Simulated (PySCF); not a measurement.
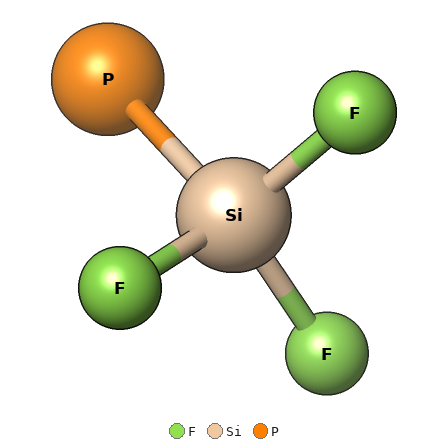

Charge 0, triplet. Computed geometry: PBE0-D3(BJ)/def2-SVP optimisation. No frequency run is at hand to confirm it as a minimum. Program: PySCF 2.14.0.

Tabulate g (isotropic) at these levels: UHF; UKS B3LYP; UKS BHandHLYP; UKS CAM-B3LYP; UKS PBE.

```tsv
level	g (isotropic)
UHF	2.00524
UKS B3LYP	2.00592
UKS BHandHLYP	2.00588
UKS CAM-B3LYP	2.00608
UKS PBE	2.00572
```

The spin state was imposed, and no run here compares it with a lower spin, which may lie lower.

Timing: 5 timed runs behind this (inputs of 5 atoms) took 7.6 to 38 s of wall time each (median 26 s), on one thread of Arm Neoverse V2. The hosts were shared with other jobs.
